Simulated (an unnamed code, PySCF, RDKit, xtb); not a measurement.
# Which structure has the formula AlSiHSO?

Only the formula AlSiHSO is given. Aim: find the structure of lowest free energy at 298.15 K, then its properties.

Plan: many cheap relaxations first (GFN2-xTB), then density-functional screening, relaxation at B3LYP-D3(BJ)/def2-SVP, vibrations and a final energy. The numbers are computed, not measured.

4 further runs of the same task are left out: 4 set aside as unsound or not needed.

## Step 1: Drawing up candidates

All bonding patterns within simple valence rules are listed by program: one Lewis structure each, at most two rings and one unusual centre or charged pair. O–O, O–halogen and N–halogen bonds and N–N–N chains are not drawn. That gives 59 candidates, of which 1 could not be built in three dimensions.

c019 [O]1[Al@@H-]2[S+]=[Si]12; c035 [O]1[Al@@H-]2[Si+]=[S@]12; c055 O=[Si]1[AlH][S]1; c074 OS#[Si][Al]; c085 [SiH-]1[O+]2[S][Al]12; c094 [AlH]1[o+]2s[si-]21; c112 [O]1[Al]2[SH]=[Si]12; c120 [Al][O][SiH]=S (triplet); c121 [Al][Si@@H]1OS1; c139 [OH][Al+][Si-]=S; c157 O=[SiH][Al+][S-]; c163 [Si]=[S@@]1[O][AlH]1; c182 [O-][Al+][S]#[SiH]; c192 [SH][Al]1[O][Si]1; c211 O1[Si][AlH][S]1 (triplet); c276 [Al][O]S#[SiH] (triplet); c284 O=[Si]=[SH][Al] (triplet); c303 O=[Si-]([AlH+])=S; c316 O[Si-]1[Al+][S]1; c326 [o]1[Al+][siH-]s1; c338 [Al][O][Si]#[SH] (triplet); c346 O=[SiH][S][Al] (triplet); c352 [O-][Al+][Si]#[SH]; c372 [Al][Si@@H]1OS1 (triplet); c422 O=S=[SiH][Al]; c443 [Al][O][Si]#[SH]; c454 [SH][Al]1[O][Si]1 (triplet); c499 [O-][Al+][SiH]=S; c519 O[Si]#[S][Al]; c524 [Si]=[S@@]1[O][AlH]1 (triplet); c538 [Al][S@@]1=[SiH]O1 (triplet); c543 [Al][O]S#[SiH]; c550 O=[Si]([Al])S (triplet); c552 [O]1[Al]2[SiH]=[S@]12; c582 O=S=[SiH][Al] (triplet); c594 [Al][Si]1=[SH]O1 (triplet); c625 [AlH+][si-]1os1; c630 O=[Si]=[SH][Al]; c672 [Al][S@@]1=[SiH]O1; c711 O=[SiH][S][Al]; and 18 more.

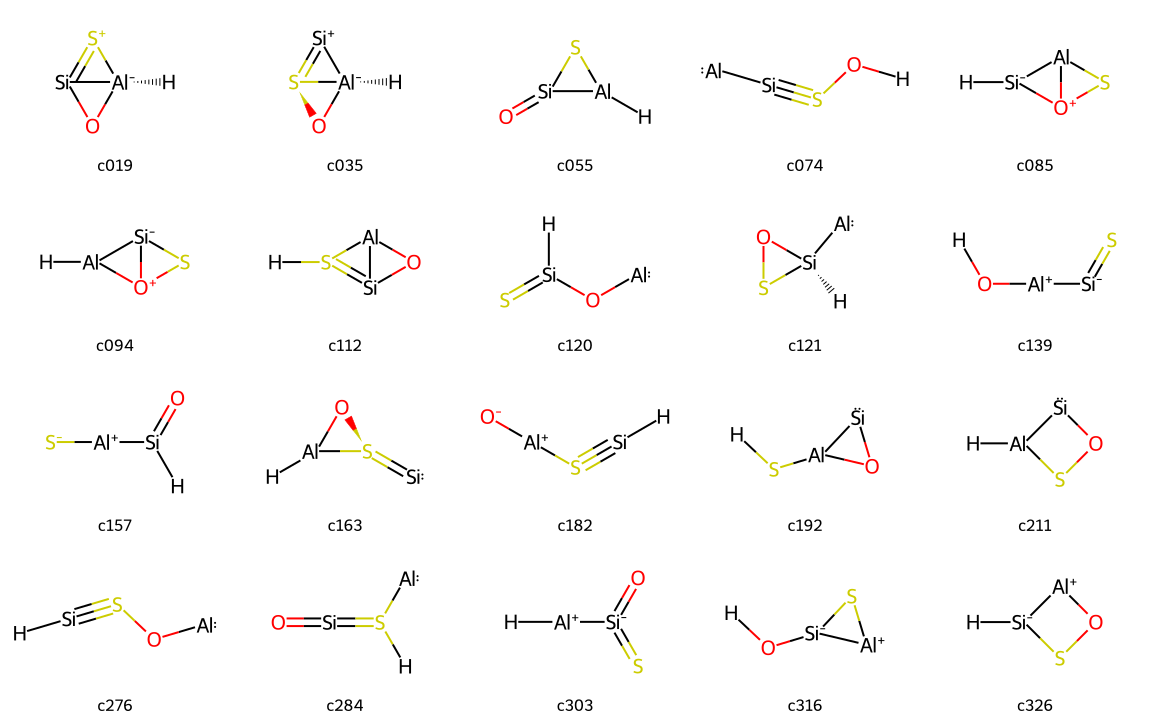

Structural formulas of the candidates (the first 20).

Candidates are built by distance geometry, with a force field where one applies, in up to four conformers (letters a to d). 10 starts with atoms placed at random are added, to find patterns that the rules miss.

## Step 2: First filter: tight binding

All 70 starts are relaxed the same way. One of them, c902a (enumerated, embedded by distance geometry and UFF), in full:

start.xyz reads:

```xyz
5
c902a
Al     0.166047     2.790930     0.902969
O     -1.996441     0.021293     1.665686
S     -1.909646     0.780931    -1.404181
Si    -1.333389     1.076860     0.420743
H     -2.625387    -0.680496     1.507485
```

Started as:

```bash
$ xtb start.xyz --gfn 2 --opt --uhf 2
```

The program printed, shortened:

```text
* xtb version 6.7.1
[...]
          :  # basis functions                  35          :
[...]
          :  # electrons                        20          :
[...]
          :  Hamiltonian                  GFN2-xTB          :
[...]
          :  net charge                          0          :
          :  unpaired electrons                  2          :
[...]
   *** convergence criteria satisfied after 18 iterations ***
[...]
   *** GEOMETRY OPTIMIZATION CONVERGED AFTER 43 ITERATIONS ***
[...]
   *** convergence criteria satisfied after 3 iterations ***
[...]
         ::                     SUMMARY                     ::
         :::::::::::::::::::::::::::::::::::::::::::::::::::::
         :: total energy             -10.630011051105 Eh    ::
         :: gradient norm              0.000235482201 Eh/a0 ::
         :: HOMO-LUMO gap              0.430166289154 eV    ::
         ::.................................................::
         :: SCC energy               -10.689616506658 Eh    ::
         :: -> isotropic ES            0.038881530651 Eh    ::
         :: -> anisotropic ES          0.005579129600 Eh    ::
         :: -> anisotropic XC         -0.019214875785 Eh    ::
         :: -> dispersion             -0.003206904185 Eh    ::
         :: repulsion energy           0.059605455552 Eh    ::
         :: add. restraining           0.000000000000 Eh    ::
         :: total charge               0.000000000043 e     ::
         :::::::::::::::::::::::::::::::::::::::::::::::::::::
[...]
        11        0.9998           -0.2636179              -7.1734 (HOMO)
        12        0.0002           -0.2478096              -6.7432 (LUMO)
[...]
     #   Z          covCN         q      C6AA      α(0)
     1  13          1.643     0.204   197.933    34.473
     2   8          1.541    -0.399    20.910     6.169
     3  16          0.881    -0.421   157.602    21.234
     4  14          1.789     0.308   188.645    29.189
     5   1          0.806     0.308     0.698     1.312
[...]
     #   Z sym  total        # sym  WBO       # sym  WBO       # sym  WBO
 ---------------------------------------------------------------------------
     1  13      3.127 --     2      1.527     4      1.309     3      0.259
     2   8      2.406 --     1      1.527     5      0.857
     3  16      2.090 --     4      1.831     1      0.259
     4  14      3.170 --     3      1.831     1      1.309
     5   1      0.898 --     2      0.857
 ---------------------------------------------------------------------------
[...]
molecular dipole:
                 x           y           z       tot (Debye)
 q only:        0.223      -0.214       2.300
   full:        0.200      -0.376       2.947       7.567
molecular quadrupole (traceless):
[...]
          | TOTAL ENERGY              -10.630011051105 Eh   |
          | GRADIENT NORM               0.000235482201 Eh/α |
          | HOMO-LUMO GAP               0.430166289154 eV   |
           -------------------------------------------------
[...]
```

## Step 3: The minima found

68 of the 70 relaxations converged; 27 ended on a minimum already found. 41 distinct structures remain, the lowest 22 here:

| label | start | SMILES after | spin | energy (kcal/mol) | note |
| --- | --- | --- | --- | --- | --- |
| c019a | drawn | [O]1[AlH][S][Si]1 ‡ | singlet | 0.0 |  |
| c672a | drawn and random | [Al][O][SiH]=S | singlet | 10.2 | bonds changed |
| c303a | drawn | [O][Si][AlH][S] ‡ | singlet | 19.8 | bonds changed |
| c559 | random and drawn | [OH][Al][Si][S] ‡ | singlet | 27.8 |  |
| c157a | drawn | O=[SiH][Al+][S-] | singlet | 30.7 |  |
| c996a | drawn | [O][AlH][Si][S] ‡ | singlet | 32.5 | bonds changed |
| c112a | drawn | [Al][O][Si][SH] ‡ | singlet | 35.1 | bonds changed |
| c500 | random and drawn | [Al][O][Si][SH] ‡ | singlet | 35.7 |  |
| c601 | random | [Al][O][Si][SH] ‡ | singlet | 38.8 |  |
| c499a | drawn | [O][Al][SiH][S] ‡ | singlet | 39.7 |  |
| c999a | drawn | O=[SiH][S][Al] | singlet | 41.0 | bonds changed |
| c889a | drawn and random | [SH][Al]1[O][Si]1 | singlet | 44.9 | bonds changed |
| c603 | random and drawn | [SH][Al]1[O][Si]1 | singlet | 46.2 |  |
| c865a | drawn | [O][Si][Al][SH] ‡ | singlet | 47.0 |  |
| c346a | drawn | [O]1[Al][S][SiH]1 ‡ | triplet | 50.8 | bonds changed |
| c630a | drawn | [O][Si][Al][SH] ‡ | singlet | 51.1 | bonds changed |
| c836a | drawn | [OH][Al]1[Si][S]1 | triplet | 53.2 | bonds changed |
| c182a | drawn | [O][Al][S][SiH] ‡ | singlet | 54.4 |  |
| c980a | drawn | [OH][Si]1[Al][S]1 ‡ | singlet | 57.6 | bonds changed |
| c524a | drawn | [O]1[AlH][S][Si]1 ‡ | triplet | 60.0 | bonds changed |
| c352a | drawn | [O][Al][Si][SH] ‡ | singlet | 61.0 |  |
| c124 | random | [O][Al][Si][SH] ‡ | singlet | 61.0 |  |

‡ marks the bonded skeleton alone, with all bonds drawn single: no Lewis structure was assigned that passes a check against the bond lengths.

GFN2-xTB has no spin polarisation, so it can't rank spin states and is rough for open shells.

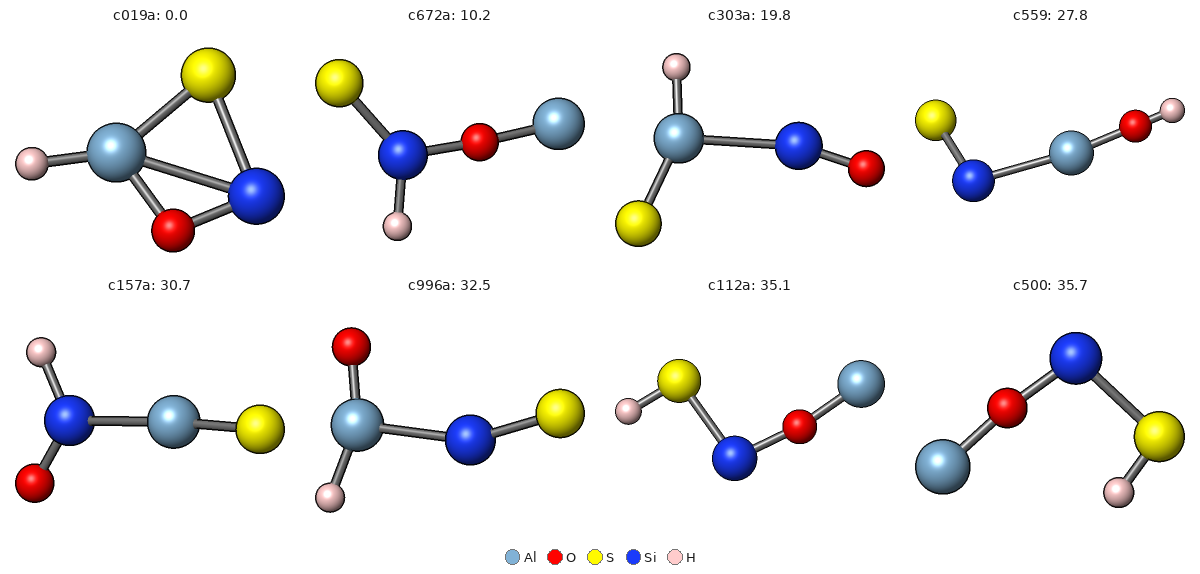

The 8 lowest minima that did not fall apart, with their GFN2-xTB energies in kcal/mol.

## Step 4: Single points on the low minima

A choice of the minima (the low ones first, few conformers of a pattern, up to a cap) and the lowest that fell apart get a single point at r2SCAN-D4/def2-SVP on the tight-binding geometry, and one at HF/STO-3G for comparison. The lowest singlets are also tried as triplets at the same geometry (label ending in t). The first, c019a:

input.yaml reads:

```yaml
basis:
  gaussian:
    orbitals: def2-SVP
crystal:
  periodic: [false, false, false]
  atoms:
    - {symbol: Al, position_ang: [-0.941154, 0.534820, 0.979127]}
    - {symbol: O, position_ang: [-1.987782, 0.151706, -0.366382]}
    - {symbol: S, position_ang: [-1.916279, 2.408169, 1.499050]}
    - {symbol: Si, position_ang: [-2.998844, 1.406435, -0.364650]}
    - {symbol: H, position_ang: [0.167809, -0.449254, 1.293285]}
hamiltonian:
  xc: {name: r2SCAN}
  dispersion: d4
scf:
  lower_state_search: off
```

Started as:

```bash
$ dft run input.yaml --threads 1 --pin off --max-ram 2610MiB --events-out events.jsonl --progress --plain --runs-dir runs
```

The program printed, shortened:

```text
Warning: RAYON_NUM_THREADS=1 ignored (pool sized by the plan → 1); use --threads N
Functional definition: r2SCAN
  name "r2SCAN"
[...]
795 factors; their error is unknown
[...]
mean field -27363.43654110 eV, -1005.5877452819 hartree, gradient 3.2e-6 eV, S^2 0.000000; 0 other end points of the search recorded, 0 dependent functions left out
reference -27363.43655142 eV, -1005.5877456611 hartree; 26, 26 occupied and 47, 47 virtual orbitals, 795 factors
Total energy: -27363.47100293 eV, -1005.5890117310 hartree
Checks for a lower state left out: stability, starts, cluster_reference, orbital_swaps, neighbouring_geometries, increment
```

Run time: 2.3 s. Hardware: 1 thread of Arm Neoverse V1, shared host.

Relative energies in kcal/mol, each column from its lowest structure that stays in one piece:

| label | SMILES | spin | GFN2-xTB | HF/STO-3G | r2SCAN-D4/def2-SVP |
| --- | --- | --- | --- | --- | --- |
| c019a | [O]1[AlH][S][Si]1 ‡ | singlet | 0.0 | 0.0 | 0.0 |
| c672a | [Al][O][SiH]=S | singlet | 10.2 | 45.1 | 12.2 |
| c019at | [O]1[AlH][S][Si]1 ‡ | triplet | – | – | 54.8 |
| c559 | [OH][Al][Si][S] ‡ | singlet | 27.8 | 94.5 | 57.3 |
| c303a | [O][Si][AlH][S] ‡ | singlet | 19.8 | 103.6 | 69.5 |
| c559t | [OH][Al][Si][S] ‡ | triplet | – | – | 71.7 |
| c672at | [Al][O][SiH]=S | triplet | – | – | 76.5 |

‡ marks the bonded skeleton alone, with all bonds drawn single: no Lewis structure was assigned that passes a check against the bond lengths.

## Step 5: Relaxing the best candidates

3 candidates are relaxed at B3LYP-D3(BJ)/def2-SVP (chosen among the lowest in one piece, with other spins of them). The first, c019a:

input.yaml: that of step 4 with these lines changed.

```diff
@@ -1,4 +1 @@
-basis:
-  gaussian:
-    orbitals: def2-SVP
 crystal:
@@ -11,6 +8,6 @@
     - {symbol: H, position_ang: [0.167809, -0.449254, 1.293285]}
-hamiltonian:
-  xc: {name: r2SCAN}
-  dispersion: d4
-scf:
-  lower_state_search: off
+basis:
+  gaussian: {orbitals: def2-SVP}
+hamiltonian: {xc: {name: B3LYP}, dispersion: d3bj}
+scf: {lower_state_search: off}
+relax: {f_tol: 0.003}
```

Started as:

```bash
$ dft run input.yaml --threads 1 --pin off --max-ram 2610MiB --events-out events.jsonl --progress --plain --runs-dir runs
```

The program printed, shortened:

```text
Warning: RAYON_NUM_THREADS=1 ignored (pool sized by the plan → 1); use --threads N
[...]
Functional definition: B3LYP
  name "B3LYP"
[...]
706 factors; integrals over basis functions are off by at most 4.7e-4 eV
[...]
mean field -27367.96238957 eV, -1005.7540671456 hartree, gradient 1.4e-6 eV, S^2 0.000000; 0 other end points of the search recorded, 0 dependent functions left out
[...]
reference -27367.96261833 eV, -1005.7540755523 hartree; 26, 26 occupied and 47, 47 virtual orbitals, 706 factors
relax step   1: F+E_penalty+E_count = -27368.26203608 eV  Δ(F+E_penalty+E_count) = +0.000e0 eV  max|allowed force component| = 1.680e0 eV/Å  Δτ_max = 0.0000 Å  (15 SCF iters, accepted)
[...]
relax step   5: F+E_penalty+E_count = -27368.41368330 eV  Δ(F+E_penalty+E_count) = -3.714e-4 eV  max|allowed force component| = 1.494e-2 eV/Å  Δτ_max = 0.0054 Å  (18 SCF iters, accepted)
[...]
relax step   6: F+E_penalty+E_count = -27368.41370731 eV  Δ(F+E_penalty+E_count) = -2.400e-5 eV  max|allowed force component| = 2.870e-3 eV/Å  Δτ_max = 0.0020 Å  (13 SCF iters, accepted)
Total energy: -27368.41393850 eV, -1005.7706612626 hartree
Atom 0 at    -0.946135     0.469453     0.919942 Å, force    -0.000596    -0.000851     0.002147 eV/Å
Atom 1 at    -2.037440     0.144827    -0.417372 Å, force     0.000707     0.002870     0.000856 eV/Å
Atom 2 at    -1.915454     2.350177     1.455556 Å, force     0.002116    -0.002696    -0.001566 eV/Å
Atom 3 at    -3.031987     1.501959    -0.324347 Å, force    -0.000086    -0.001599    -0.000120 eV/Å
Atom 4 at     0.254766    -0.414540     1.406651 Å, force    -0.002140     0.002277    -0.001316 eV/Å
Dipole moment:     0.177281    -0.197026     0.018292 e Å
Checks for a lower state left out: stability, starts, cluster_reference, orbital_swaps, neighbouring_geometries, increment
```

It took 13 s on 1 thread of Arm Neoverse V1, shared host.

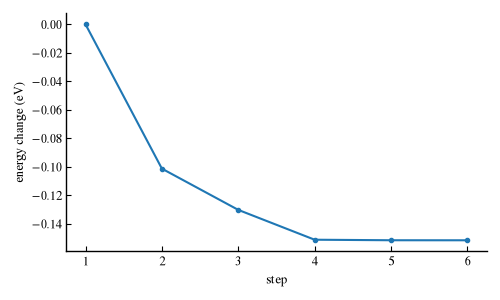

Energy along the run, all evaluated steps.

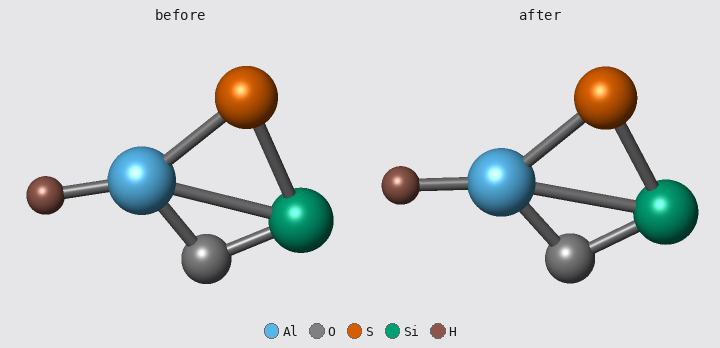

Before and after, at one scale.

After the run. Bond lengths: Al1–O2 1.756 Å, Al1–S3 2.183 Å, O2–Si4 1.685 Å, S3–Si4 2.266 Å, Al1–H5 1.569 Å. Angles: Al1–O2–Si4 100.1°, O2–Al1–S3 94.0°, Al1–S3–Si4 72.8°, O2–Si4–S3 93.1°, O2–Al1–H5 127.4°, S3–Al1–H5 138.5°.

## Step 6: After refinement

| label | spin | r2SCAN-D4/def2-SVP (kcal/mol) | B3LYP-D3(BJ)/def2-SVP, relaxed (kcal/mol) | time |
| --- | --- | --- | --- | --- |
| c019a | singlet | 0.0 | 0.0 | 13 s |
| c672a | singlet | 12.2 | 9.0 | 21 s |
| c019at | triplet | 54.8 | 59.7 | 37 s |

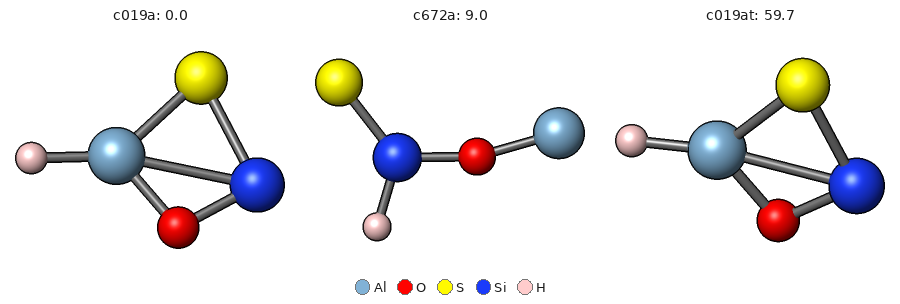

The relaxed structures, with energies at B3LYP-D3(BJ)/def2-SVP in kcal/mol.

## Step 7: Vibrations and thermal terms

The lowest few in one piece go on as finalists. Harmonic vibrations at B3LYP-D3(BJ)/def2-SVP test each finalist and give the zero-point energy and the thermal terms. The first, c019a:

input.yaml reads:

```yaml
crystal:
  periodic: [false, false, false]
  atoms:
    - symbol: Al
      position_ang: [-0.946135, 0.469453, 0.919942]
    - symbol: O
      position_ang: [-2.037440, 0.144827, -0.417372]
    - symbol: S
      position_ang: [-1.915454, 2.350177, 1.455556]
    - symbol: Si
      position_ang: [-3.031987, 1.501959, -0.324347]
    - symbol: H
      position_ang: [0.254766, -0.414540, 1.406651]
basis:
  gaussian:
    orbitals: def2-SVP
hamiltonian:
  xc: {name: B3LYP}
  dispersion: d3bj
phonons: {}
scf:
  lower_state_search: off
```

Started as:

```bash
$ dft run input.yaml --threads 1 --pin off --max-ram 2610MiB --events-out events.jsonl --progress --plain --runs-dir runs
```

The program printed, shortened:

```text
Warning: RAYON_NUM_THREADS=1 ignored (pool sized by the plan → 1); use --threads N
[... 2 set-up lines as earlier in the session ...]
[...]
708 factors; integrals over basis functions are off by at most 3.6e-4 eV
[...]
mean field -27368.11477574 eV, -1005.7596672340 hartree, gradient 6.5e-6 eV, S^2 0.000000; 0 other end points of the search recorded, 0 dependent functions left out
[...]
reference -27368.11500600 eV, -1005.7596756960 hartree; 26, 26 occupied and 47, 47 virtual orbitals, 708 factors
[...]
708 factors; integrals over basis functions are off by at most 3.6e-4 eV
mean field -27368.11470695 eV, -1005.7596647061 hartree, gradient 1.4e-6 eV, S^2 0.000000; 0 other end points of the search recorded, 0 dependent functions left out
[...]
reference -27368.11493723 eV, -1005.7596731687 hartree; 26, 26 occupied and 47, 47 virtual orbitals, 708 factors
[...]
reference -27368.11499223 eV, -1005.7596751897 hartree; 26, 26 occupied and 47, 47 virtual orbitals, 708 factors
Total energy: -27368.41393299 eV, -1005.7706610602 hartree
Atom 0 at    -0.946135     0.469453     0.919942 Å, force    -0.000553    -0.000803     0.002226 eV/Å
Atom 1 at    -2.037440     0.144827    -0.417372 Å, force     0.000638     0.002833     0.000761 eV/Å
Atom 2 at    -1.915454     2.350177     1.455556 Å, force     0.002124    -0.002702    -0.001561 eV/Å
Atom 3 at    -3.031987     1.501959    -0.324347 Å, force    -0.000081    -0.001598    -0.000115 eV/Å
Atom 4 at     0.254766    -0.414540     1.406651 Å, force    -0.002129     0.002269    -0.001311 eV/Å
Dipole moment:     0.177283    -0.197026     0.018293 e Å
Vibrations: 163.12 335.54 403.53 461.27 507.48 584.31 755.61 831.72 1995.43 cm⁻¹, zero-point energy 0.374310 eV
Checks for a lower state left out: stability, starts, cluster_reference, orbital_swaps, neighbouring_geometries, increment
```

Wall time 49 s (1 thread of Arm Neoverse V1, shared host).

## Step 8: Zero-point energy and free-energy terms

At 298.15 K and 1 atm, ideal gas, rigid rotor and harmonic oscillator:

| label | SMILES | spin | point group | lowest mode (cm⁻¹) | zero-point (kcal/mol) | G − E (kcal/mol) |
| --- | --- | --- | --- | --- | --- | --- |
| c019a | [O]1[AlH][S][Si]1 ‡ | singlet | Cs | 163 | 8.6 | -9.4 |
| c672a | [Al][O][SiH]=S | singlet | Cs | 50 | 9.2 | -10.0 |
| c019at | [O]1[AlH][S][Si]1 ‡ | triplet | Cs | 217 | 8.5 | -10.2 |

‡ marks the bonded skeleton alone, with all bonds drawn single: no Lewis structure was assigned that passes a check against the bond lengths.

## Step 9: Energies at the top level

Single points at CCSD(T)/def2-TZVP on the refined geometries decide the order.

c019a, CCSD(T)/def2-TZVP:

input.yaml reads:

```yaml
crystal:
  periodic: [false, false, false]
  atoms:
    - {symbol: Al, position_ang: [-0.946135, 0.469453, 0.919942]}
    - {symbol: O, position_ang: [-2.037440, 0.144827, -0.417372]}
    - {symbol: S, position_ang: [-1.915454, 2.350177, 1.455556]}
    - {symbol: Si, position_ang: [-3.031987, 1.501959, -0.324347]}
    - {symbol: H, position_ang: [0.254766, -0.414540, 1.406651]}
basis:
  gaussian: {orbitals: def2-TZVP}
correlation: {method: ccsd_t, frozen_orbitals: {O: 1, Si: 5, H: 0, Al: 5, S: 5}}
```

Started as:

```bash
$ dft run input.yaml --threads 1 --pin off --max-ram 2610MiB --events-out events.jsonl --progress --plain --runs-dir runs
```

The program printed, shortened:

```text
Warning: RAYON_NUM_THREADS=1 ignored (pool sized by the plan → 1); use --threads N
Functional definition: HF
  name "HF"
[...]
921 factors; integrals over basis functions are off by at most 1.2e-3 eV
[...]
mean field -27320.85522703 eV, -1004.0229108527 hartree, gradient 4.3e-6 eV, S^2 0.000000; 0 other end points of the search recorded, 0 dependent functions left out
16 core orbitals not correlated: weight in the atoms' cores, before any rotation towards them, 1.000 or more for the frozen orbitals, at most 0.000 for the correlated occupied ones
reference -27320.85522703 eV, -1004.0229108527 hartree; 10, 10 occupied and 122, 122 virtual orbitals, 921 factors
second order -15.35391132 eV of doubles, -0.00000000 eV of singles
cycle   1  -15.51187783 eV  change   -1.6e-1 eV  update   1.1e-1
[...]
cycle  10  -16.09304836 eV  change    1.6e-5 eV  update   1.0e-5
perturbative correction -0.79636166 eV, -0.0292657510 hartree
Total energy: -27337.74463704 eV, -1004.6435852225 hartree
```

Wall time 28 s (1 thread of Arm Neoverse V1, shared host); peak memory 0.81 GiB.

(Continued in part 2 of 2.)
